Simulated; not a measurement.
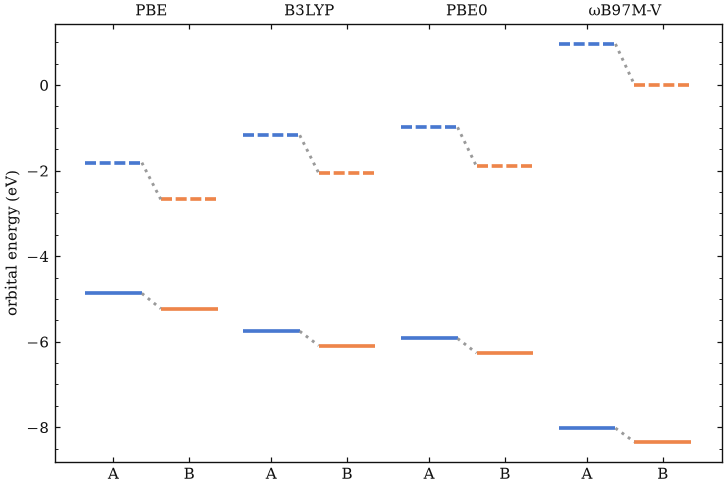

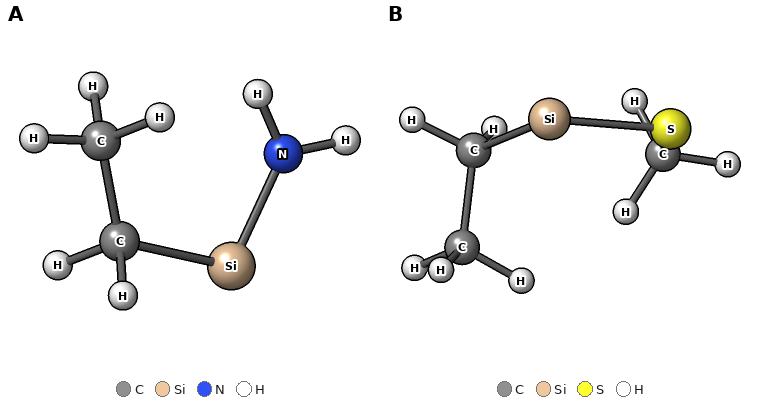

One change: A, C₂H₇NSi (SMILES CC[Si]N), becomes B, C₃H₈SSi (SMILES CC[Si]SC). NH₂ on Si is replaced by CH₃S (bound through S). HOMO (solid) and LUMO (dashed) computed in def2-TZVPP at PBE0-D4/def2-TZVP geometries, both minima by their frequencies, gas phase. Empty levels above zero depend strongly on the basis.

Question: What does the change do to HOMO and LUMO?

Answer: PBE: the HOMO falls by 0.36 eV, the LUMO falls by 0.86 eV, and the separation goes from 3.06 to 2.55 eV. B3LYP: the HOMO falls by 0.33 eV, the LUMO falls by 0.88 eV, and the separation goes from 4.58 to 4.03 eV. PBE0: the HOMO falls by 0.34 eV, the LUMO falls by 0.91 eV, and the separation goes from 4.94 to 4.36 eV. ωB97M-V: the HOMO falls by 0.32 eV, the LUMO falls by 0.95 eV, and the separation goes from 8.98 to 8.35 eV.

Question: Do the functionals agree on the effect?

Answer: They agree on the direction for both levels; the HOMO shift lies between −0.36 and −0.32 eV and the LUMO shift between −0.95 and −0.86 eV, while the separations themselves differ by up to 5.9 eV between functionals.

Note: one conformer of each flexible molecule.
